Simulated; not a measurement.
## AlH$_{4}$ClO: molecular dynamics (part 1 of 3)

AlH$_{4}$ClO, computed with RKS LDA/def2-mTZVP.

It belongs to a series of runs on one base structure; here: dynamics from the highest image of the converged band. Figures and captions count atoms from 1; the log counts them from 0 in places.

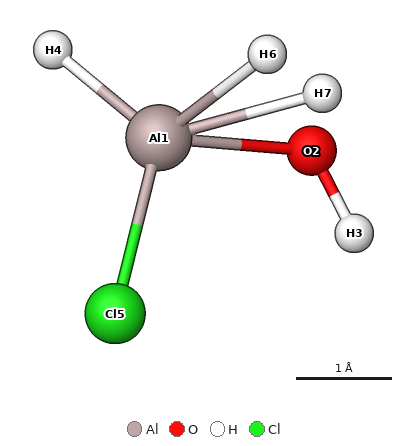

Fig. 1: The input geometry (ball-and-stick view, seen at a tilt; atoms are numbered from 1 in the order of the input). Sticks mark near contacts.

### The input
```yaml
crystal:
  periodic: [false, false, false]
  atoms:
    - { symbol: Al, position_ang: [0.043116, 0.263734, 0.028014] }
    - { symbol: O, position_ang: [-0.049805, -0.030882, 1.838373] }
    - { symbol: H, position_ang: [-0.916524, -0.303205, 2.204235] }
    - { symbol: H, position_ang: [1.368405, -0.13734, -0.728898] }
    - { symbol: Cl, position_ang: [-1.859684, -0.042297, -0.82063] }
    - { symbol: H, position_ang: [0.10519, 1.888282, 0.742629] }
    - { symbol: H, position_ang: [-0.032398, 1.209007, 1.557175] }
basis:
  gaussian: { orbitals: def2-mTZVP }
hamiltonian:
  xc: lda
md:
  timestep: 0.5
  n_steps: 200
  ensemble: nve
  temperature: 100.0
  initial_velocities: maxwell_boltzmann
  seed: 9773
```

Run on 2 threads of Arm Neoverse V1, 24 GiB of memory available, shared host.

Launched with:
```bash
dft run input.yaml --threads 2 --pin off --max-ram 3072MiB --backend cpu --events-out ev --progress --plain --runs-dir out
```

### The program's output
```
Engine: dft, aarch64-unknown-linux-gnu
Functional definition: SPW92
  exchange = slater_x
  correlation = pw_c
788 factors; their error is unknown
mean field evaluation 1: about -21143.5062 eV, gradient 6.1e1 eV
mean field evaluation 2: about -21109.5739 eV, gradient 1.4e2 eV
mean field evaluation 4: about -21149.5629 eV, gradient 7.9e0 eV
mean field evaluation 8: about -21149.6825 eV, gradient 1.2e-1 eV
mean field -21149.68249554 eV, -777.2364959415 hartree, gradient 4.6e-5 eV, S^2 0.000000; 0 other end points of the search recorded, 0 dependent functions left out
the calculation of the forces begins
reference -21149.68253244 eV, -777.2364972973 hartree; 21, 21 occupied and 59, 59 virtual orbitals, 788 factors
md step     0: t =     0.00 fs  T =   100.0 K  F+E_penalty+E_count = -21149.68249554 eV  E_kin = 0.064630 eV  conserved = -21149.61786554 eV  (25 SCF iters)
these checks for a lower state are left out or cut short: starts, cluster_reference, orbital_swaps, neighbouring_geometries, increment
788 factors; their error is unknown
mean field evaluation 16: about -21149.6998 eV, gradient 5.5e-1 eV
mean field -21149.68162423 eV, -777.2364639212 hartree, gradient 1.8e-5 eV, S^2 0.000000; 0 other end points of the search recorded, 0 dependent functions left out
the calculation of the forces begins
reference -21149.68166111 eV, -777.2364652766 hartree; 21, 21 occupied and 59, 59 virtual orbitals, 788 factors
md step     1: t =     0.50 fs  T =    98.7 K  F+E_penalty+E_count = -21149.68162423 eV  E_kin = 0.063760 eV  conserved = -21149.61786401 eV  (27 SCF iters)
[... from here on the SCF iterations and repeated set-up lines of each step are left out, up to the last step ...]
md step     2: t =     1.00 fs  T =    95.8 K  F+E_penalty+E_count = -21149.67978713 eV  E_kin = 0.061935 eV  conserved = -21149.61785178 eV  (27 SCF iters)
md step     3: t =     1.50 fs  T =    91.9 K  F+E_penalty+E_count = -21149.67719641 eV  E_kin = 0.059364 eV  conserved = -21149.61783202 eV  (27 SCF iters)
md step     4: t =     2.00 fs  T =    87.2 K  F+E_penalty+E_count = -21149.67418602 eV  E_kin = 0.056377 eV  conserved = -21149.61780860 eV  (26 SCF iters)
md step     5: t =     2.50 fs  T =    82.6 K  F+E_penalty+E_count = -21149.67114873 eV  E_kin = 0.053363 eV  conserved = -21149.61778540 eV  (28 SCF iters)
md step     6: t =     3.00 fs  T =    78.5 K  F+E_penalty+E_count = -21149.66847625 eV  E_kin = 0.050711 eV  conserved = -21149.61776491 eV  (28 SCF iters)
md step     7: t =     3.50 fs  T =    75.5 K  F+E_penalty+E_count = -21149.66652025 eV  E_kin = 0.048772 eV  conserved = -21149.61774798 eV  (27 SCF iters)
md step     8: t =     4.00 fs  T =    74.0 K  F+E_penalty+E_count = -21149.66557822 eV  E_kin = 0.047844 eV  conserved = -21149.61773440 eV  (28 SCF iters)
md step     9: t =     4.50 fs  T =    74.5 K  F+E_penalty+E_count = -21149.66589581 eV  E_kin = 0.048172 eV  conserved = -21149.61772381 eV  (26 SCF iters)
md step    10: t =     5.00 fs  T =    77.3 K  F+E_penalty+E_count = -21149.66767183 eV  E_kin = 0.049955 eV  conserved = -21149.61771655 eV  (27 SCF iters)
md step    11: t =     5.50 fs  T =    82.5 K  F+E_penalty+E_count = -21149.67105391 eV  E_kin = 0.053340 eV  conserved = -21149.61771348 eV  (26 SCF iters)
md step    12: t =     6.00 fs  T =    90.4 K  F+E_penalty+E_count = -21149.67612395 eV  E_kin = 0.058408 eV  conserved = -21149.61771575 eV  (27 SCF iters)
md step    13: t =     6.50 fs  T =   100.8 K  F+E_penalty+E_count = -21149.68287959 eV  E_kin = 0.065155 eV  conserved = -21149.61772429 eV  (27 SCF iters)
md step    14: t =     7.00 fs  T =   113.7 K  F+E_penalty+E_count = -21149.69122233 eV  E_kin = 0.073484 eV  conserved = -21149.61773852 eV  (27 SCF iters)
md step    15: t =     7.50 fs  T =   128.7 K  F+E_penalty+E_count = -21149.70096477 eV  E_kin = 0.083208 eV  conserved = -21149.61775664 eV  (27 SCF iters)
md step    16: t =     8.00 fs  T =   145.6 K  F+E_penalty+E_count = -21149.71185925 eV  E_kin = 0.094084 eV  conserved = -21149.61777537 eV  (27 SCF iters)
md step    17: t =     8.50 fs  T =   163.8 K  F+E_penalty+E_count = -21149.72364645 eV  E_kin = 0.105855 eV  conserved = -21149.61779132 eV  (27 SCF iters)
md step    18: t =     9.00 fs  T =   183.1 K  F+E_penalty+E_count = -21149.73610939 eV  E_kin = 0.118308 eV  conserved = -21149.61780136 eV  (25 SCF iters)
md step    19: t =     9.50 fs  T =   203.2 K  F+E_penalty+E_count = -21149.74911836 eV  E_kin = 0.131314 eV  conserved = -21149.61780406 eV  (26 SCF iters)
md step    20: t =    10.00 fs  T =   224.1 K  F+E_penalty+E_count = -21149.76264925 eV  E_kin = 0.144848 eV  conserved = -21149.61780080 eV  (27 SCF iters)
md step    21: t =    10.50 fs  T =   246.0 K  F+E_penalty+E_count = -21149.77676376 eV  E_kin = 0.158969 eV  conserved = -21149.61779449 eV  (26 SCF iters)
md step    22: t =    11.00 fs  T =   268.9 K  F+E_penalty+E_count = -21149.79155862 eV  E_kin = 0.173769 eV  conserved = -21149.61778973 eV  (26 SCF iters)
md step    23: t =    11.50 fs  T =   292.9 K  F+E_penalty+E_count = -21149.80709632 eV  E_kin = 0.189306 eV  conserved = -21149.61779052 eV  (26 SCF iters)
md step    24: t =    12.00 fs  T =   318.0 K  F+E_penalty+E_count = -21149.82334600 eV  E_kin = 0.205547 eV  conserved = -21149.61779873 eV  (28 SCF iters)
md step    25: t =    12.50 fs  T =   344.0 K  F+E_penalty+E_count = -21149.84015866 eV  E_kin = 0.222346 eV  conserved = -21149.61781315 eV  (27 SCF iters)
md step    26: t =    13.00 fs  T =   370.5 K  F+E_penalty+E_count = -21149.85728973 eV  E_kin = 0.239460 eV  conserved = -21149.61783003 eV  (27 SCF iters)
md step    27: t =    13.50 fs  T =   397.1 K  F+E_penalty+E_count = -21149.87446146 eV  E_kin = 0.256617 eV  conserved = -21149.61784450 eV  (27 SCF iters)
md step    28: t =    14.00 fs  T =   423.3 K  F+E_penalty+E_count = -21149.89144057 eV  E_kin = 0.273588 eV  conserved = -21149.61785253 eV  (27 SCF iters)
md step    29: t =    14.50 fs  T =   449.1 K  F+E_penalty+E_count = -21149.90809970 eV  E_kin = 0.290247 eV  conserved = -21149.61785302 eV  (27 SCF iters)
md step    30: t =    15.00 fs  T =   474.4 K  F+E_penalty+E_count = -21149.92443584 eV  E_kin = 0.306588 eV  conserved = -21149.61784784 eV  (28 SCF iters)
md step    31: t =    15.50 fs  T =   499.3 K  F+E_penalty+E_count = -21149.94053911 eV  E_kin = 0.322698 eV  conserved = -21149.61784142 eV  (28 SCF iters)
md step    32: t =    16.00 fs  T =   524.0 K  F+E_penalty+E_count = -21149.95652153 eV  E_kin = 0.338683 eV  conserved = -21149.61783901 eV  (28 SCF iters)
md step    33: t =    16.50 fs  T =   548.6 K  F+E_penalty+E_count = -21149.97243210 eV  E_kin = 0.354587 eV  conserved = -21149.61784488 eV  (28 SCF iters)
md step    34: t =    17.00 fs  T =   573.0 K  F+E_penalty+E_count = -21149.98818832 eV  E_kin = 0.370328 eV  conserved = -21149.61786033 eV  (27 SCF iters)
md step    35: t =    17.50 fs  T =   596.7 K  F+E_penalty+E_count = -21150.00355192 eV  E_kin = 0.385669 eV  conserved = -21149.61788335 eV  (27 SCF iters)
md step    36: t =    18.00 fs  T =   619.3 K  F+E_penalty+E_count = -21150.01816143 eV  E_kin = 0.400253 eV  conserved = -21149.61790830 eV  (27 SCF iters)
md step    37: t =    18.50 fs  T =   640.1 K  F+E_penalty+E_count = -21150.03161964 eV  E_kin = 0.413692 eV  conserved = -21149.61792730 eV  (26 SCF iters)
md step    38: t =    19.00 fs  T =   658.6 K  F+E_penalty+E_count = -21150.04361282 eV  E_kin = 0.425679 eV  conserved = -21149.61793339 eV  (27 SCF iters)
md step    39: t =    19.50 fs  T =   674.8 K  F+E_penalty+E_count = -21150.05401903 eV  E_kin = 0.436096 eV  conserved = -21149.61792342 eV  (27 SCF iters)
md step    40: t =    20.00 fs  T =   688.6 K  F+E_penalty+E_count = -21150.06295816 eV  E_kin = 0.445058 eV  conserved = -21149.61790033 eV  (27 SCF iters)
md step    41: t =    20.50 fs  T =   700.7 K  F+E_penalty+E_count = -21150.07074927 eV  E_kin = 0.452876 eV  conserved = -21149.61787287 eV  (27 SCF iters)
md step    42: t =    21.00 fs  T =   711.6 K  F+E_penalty+E_count = -21150.07778021 eV  E_kin = 0.459928 eV  conserved = -21149.61785260 eV  (27 SCF iters)
md step    43: t =    21.50 fs  T =   721.8 K  F+E_penalty+E_count = -21150.08434077 eV  E_kin = 0.466493 eV  conserved = -21149.61784777 eV  (28 SCF iters)
md step    44: t =    22.00 fs  T =   731.3 K  F+E_penalty+E_count = -21150.09050316 eV  E_kin = 0.472644 eV  conserved = -21149.61785927 eV  (27 SCF iters)
md step    45: t =    22.50 fs  T =   740.0 K  F+E_penalty+E_count = -21150.09611210 eV  E_kin = 0.478232 eV  conserved = -21149.61788026 eV  (27 SCF iters)
md step    46: t =    23.00 fs  T =   747.3 K  F+E_penalty+E_count = -21150.10088962 eV  E_kin = 0.482990 eV  conserved = -21149.61789988 eV  (27 SCF iters)
md step    47: t =    23.50 fs  T =   753.0 K  F+E_penalty+E_count = -21150.10459508 eV  E_kin = 0.486686 eV  conserved = -21149.61790940 eV  (27 SCF iters)
md step    48: t =    24.00 fs  T =   757.0 K  F+E_penalty+E_count = -21150.10715289 eV  E_kin = 0.489247 eV  conserved = -21149.61790618 eV  (27 SCF iters)
md step    49: t =    24.50 fs  T =   759.4 K  F+E_penalty+E_count = -21150.10868639 eV  E_kin = 0.490792 eV  conserved = -21149.61789416 eV  (27 SCF iters)
md step    50: t =    25.00 fs  T =   760.6 K  F+E_penalty+E_count = -21150.10944964 eV  E_kin = 0.491568 eV  conserved = -21149.61788134 eV  (27 SCF iters)
md step    51: t =    25.50 fs  T =   761.0 K  F+E_penalty+E_count = -21150.10969695 eV  E_kin = 0.491821 eV  conserved = -21149.61787579 eV  (26 SCF iters)
md step    52: t =    26.00 fs  T =   760.7 K  F+E_penalty+E_count = -21150.10955170 eV  E_kin = 0.491669 eV  conserved = -21149.61788228 eV  (26 SCF iters)
md step    53: t =    26.50 fs  T =   759.8 K  F+E_penalty+E_count = -21150.10892887 eV  E_kin = 0.491029 eV  conserved = -21149.61790031 eV  (26 SCF iters)
md step    54: t =    27.00 fs  T =   757.6 K  F+E_penalty+E_count = -21150.10754245 eV  E_kin = 0.489618 eV  conserved = -21149.61792401 eV  (27 SCF iters)
md step    55: t =    27.50 fs  T =   753.6 K  F+E_penalty+E_count = -21150.10499931 eV  E_kin = 0.487055 eV  conserved = -21149.61794399 eV  (26 SCF iters)
md step    56: t =    28.00 fs  T =   747.3 K  F+E_penalty+E_count = -21150.10095052 eV  E_kin = 0.483000 eV  conserved = -21149.61795052 eV  (27 SCF iters)
md step    57: t =    28.50 fs  T =   738.5 K  F+E_penalty+E_count = -21150.09524774 eV  E_kin = 0.477310 eV  conserved = -21149.61793768 eV  (26 SCF iters)
md step    58: t =    29.00 fs  T =   727.4 K  F+E_penalty+E_count = -21150.08804006 eV  E_kin = 0.470133 eV  conserved = -21149.61790676 eV  (26 SCF iters)
md step    59: t =    29.50 fs  T =   714.7 K  F+E_penalty+E_count = -21150.07975884 eV  E_kin = 0.461892 eV  conserved = -21149.61786702 eV  (26 SCF iters)
md step    60: t =    30.00 fs  T =   701.1 K  F+E_penalty+E_count = -21150.07098023 eV  E_kin = 0.453148 eV  conserved = -21149.61783234 eV  (26 SCF iters)
md step    61: t =    30.50 fs  T =   687.6 K  F+E_penalty+E_count = -21150.06221627 eV  E_kin = 0.444401 eV  conserved = -21149.61781477 eV  (26 SCF iters)
md step    62: t =    31.00 fs  T =   674.5 K  F+E_penalty+E_count = -21150.05373192 eV  E_kin = 0.435914 eV  conserved = -21149.61781836 eV  (26 SCF iters)
md step    63: t =    31.50 fs  T =   661.7 K  F+E_penalty+E_count = -21150.04548166 eV  E_kin = 0.427644 eV  conserved = -21149.61783749 eV  (26 SCF iters)
md step    64: t =    32.00 fs  T =   648.8 K  F+E_penalty+E_count = -21150.03719449 eV  E_kin = 0.419335 eV  conserved = -21149.61785977 eV  (26 SCF iters)
md step    65: t =    32.50 fs  T =   635.4 K  F+E_penalty+E_count = -21150.02855613 eV  E_kin = 0.410683 eV  conserved = -21149.61787338 eV  (26 SCF iters)
md step    66: t =    33.00 fs  T =   621.2 K  F+E_penalty+E_count = -21150.01938443 eV  E_kin = 0.401512 eV  conserved = -21149.61787286 eV  (26 SCF iters)
md step    67: t =    33.50 fs  T =   606.3 K  F+E_penalty+E_count = -21150.00971052 eV  E_kin = 0.391850 eV  conserved = -21149.61786059 eV  (25 SCF iters)
md step    68: t =    34.00 fs  T =   590.9 K  F+E_penalty+E_count = -21149.99973854 eV  E_kin = 0.381894 eV  conserved = -21149.61784488 eV  (26 SCF iters)
md step    69: t =    34.50 fs  T =   575.4 K  F+E_penalty+E_count = -21149.98971597 eV  E_kin = 0.371881 eV  conserved = -21149.61783527 eV  (26 SCF iters)
md step    70: t =    35.00 fs  T =   560.0 K  F+E_penalty+E_count = -21149.97978341 eV  E_kin = 0.361945 eV  conserved = -21149.61783850 eV  (26 SCF iters)
md step    71: t =    35.50 fs  T =   544.7 K  F+E_penalty+E_count = -21149.96987011 eV  E_kin = 0.352015 eV  conserved = -21149.61785546 eV  (26 SCF iters)
md step    72: t =    36.00 fs  T =   528.9 K  F+E_penalty+E_count = -21149.95968025 eV  E_kin = 0.341799 eV  conserved = -21149.61788088 eV  (26 SCF iters)
md step    73: t =    36.50 fs  T =   512.0 K  F+E_penalty+E_count = -21149.94877959 eV  E_kin = 0.330875 eV  conserved = -21149.61790457 eV  (26 SCF iters)
md step    74: t =    37.00 fs  T =   493.3 K  F+E_penalty+E_count = -21149.93675861 eV  E_kin = 0.318844 eV  conserved = -21149.61791499 eV  (26 SCF iters)
md step    75: t =    37.50 fs  T =   472.7 K  F+E_penalty+E_count = -21149.92341537 eV  E_kin = 0.305511 eV  conserved = -21149.61790400 eV  (26 SCF iters)
md step    76: t =    38.00 fs  T =   450.3 K  F+E_penalty+E_count = -21149.90888385 eV  E_kin = 0.291013 eV  conserved = -21149.61787130 eV  (26 SCF iters)
md step    77: t =    38.50 fs  T =   426.8 K  F+E_penalty+E_count = -21149.89364018 eV  E_kin = 0.275815 eV  conserved = -21149.61782566 eV  (26 SCF iters)
md step    78: t =    39.00 fs  T =   403.2 K  F+E_penalty+E_count = -21149.87836559 eV  E_kin = 0.260583 eV  conserved = -21149.61778253 eV  (25 SCF iters)
md step    79: t =    39.50 fs  T =   380.6 K  F+E_penalty+E_count = -21149.86371126 eV  E_kin = 0.245955 eV  conserved = -21149.61775644 eV  (26 SCF iters)
md step    80: t =    40.00 fs  T =   359.5 K  F+E_penalty+E_count = -21149.85007447 eV  E_kin = 0.232320 eV  conserved = -21149.61775404 eV  (27 SCF iters)
md step    81: t =    40.50 fs  T =   340.0 K  F+E_penalty+E_count = -21149.83749636 eV  E_kin = 0.219726 eV  conserved = -21149.61777082 eV  (27 SCF iters)
md step    82: t =    41.00 fs  T =   321.7 K  F+E_penalty+E_count = -21149.82572894 eV  E_kin = 0.207935 eV  conserved = -21149.61779427 eV  (26 SCF iters)
md step    83: t =    41.50 fs  T =   304.2 K  F+E_penalty+E_count = -21149.81442349 eV  E_kin = 0.196612 eV  conserved = -21149.61781118 eV  (26 SCF iters)
md step    84: t =    42.00 fs  T =   287.0 K  F+E_penalty+E_count = -21149.80333152 eV  E_kin = 0.185517 eV  conserved = -21149.61781424 eV  (26 SCF iters)
md step    85: t =    42.50 fs  T =   270.2 K  F+E_penalty+E_count = -21149.79241792 eV  E_kin = 0.174614 eV  conserved = -21149.61780441 eV  (26 SCF iters)
md step    86: t =    43.00 fs  T =   253.8 K  F+E_penalty+E_count = -21149.78184707 eV  E_kin = 0.164058 eV  conserved = -21149.61778896 eV  (27 SCF iters)
md step    87: t =    43.50 fs  T =   238.4 K  F+E_penalty+E_count = -21149.77186947 eV  E_kin = 0.154092 eV  conserved = -21149.61777737 eV  (27 SCF iters)
md step    88: t =    44.00 fs  T =   224.2 K  F+E_penalty+E_count = -21149.76267387 eV  E_kin = 0.144897 eV  conserved = -21149.61777667 eV  (27 SCF iters)
md step    89: t =    44.50 fs  T =   211.2 K  F+E_penalty+E_count = -21149.75427463 eV  E_kin = 0.136486 eV  conserved = -21149.61778887 eV  (27 SCF iters)
md step    90: t =    45.00 fs  T =   199.1 K  F+E_penalty+E_count = -21149.74648033 eV  E_kin = 0.128670 eV  conserved = -21149.61780990 eV  (27 SCF iters)
md step    91: t =    45.50 fs  T =   187.4 K  F+E_penalty+E_count = -21149.73895923 eV  E_kin = 0.121128 eV  conserved = -21149.61783073 eV  (27 SCF iters)
```

The LDA/def2-mTZVP dynamics run behind this (7 atoms in its input) needed 2.2 min of wall time on 2 threads of Arm Neoverse V1. The machine was shared with other jobs. The program was a development build.
